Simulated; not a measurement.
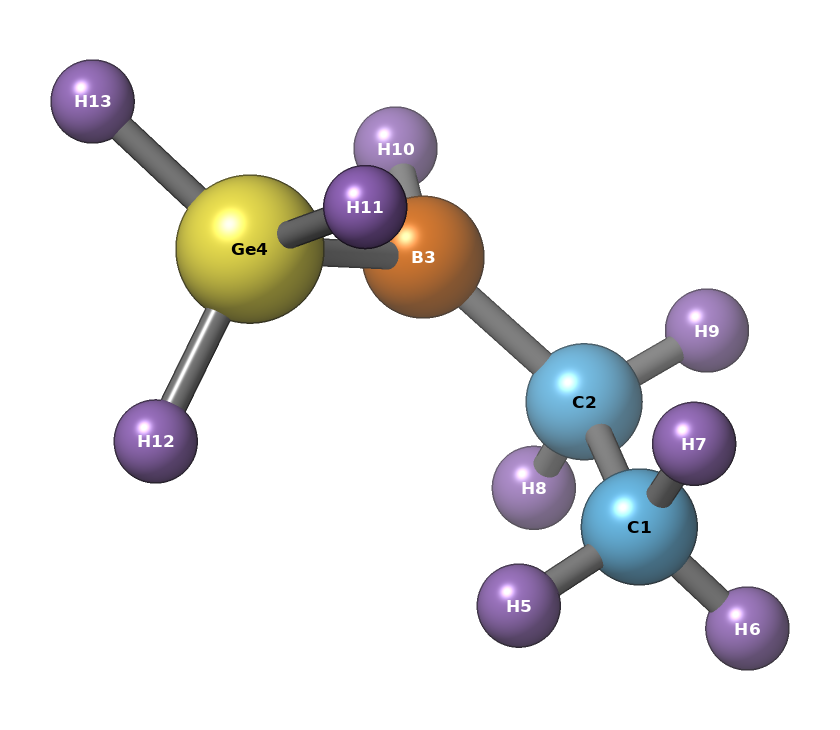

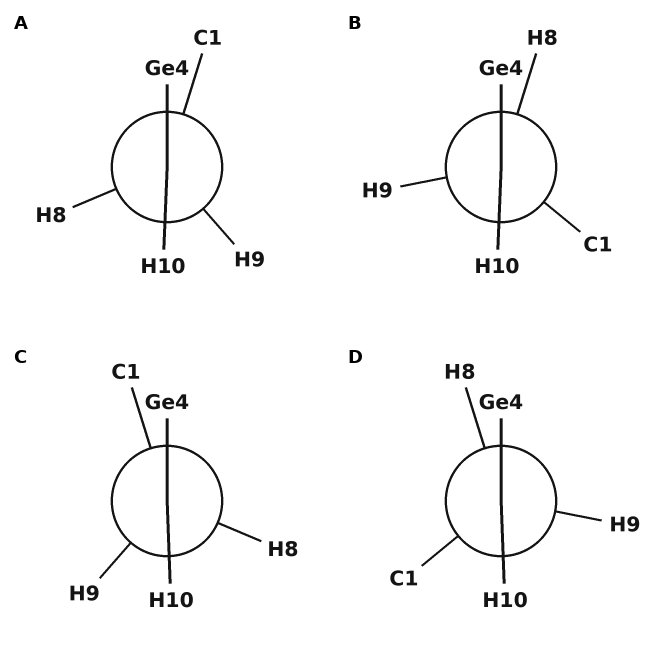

Distant atoms are faded towards the background colour. Bonds that would overlap in a projection are set slightly apart. Computed geometry: PBE0-D4/def2-TZVP optimisation. No frequency run is at hand to confirm it as a minimum.

### Which Newman projection shows the view along B3–C2, with B3 in front?

C. The torsion angle Ge4–B3–C2–C1 is −9°, synperiplanar (eclipsed).

Timing: the PBE0-D4/def2-TZVP relaxation behind this (13 atoms in its input) took 28 s of wall time on 4 threads of Arm Neoverse V1. The host was shared, and the program was a development build.
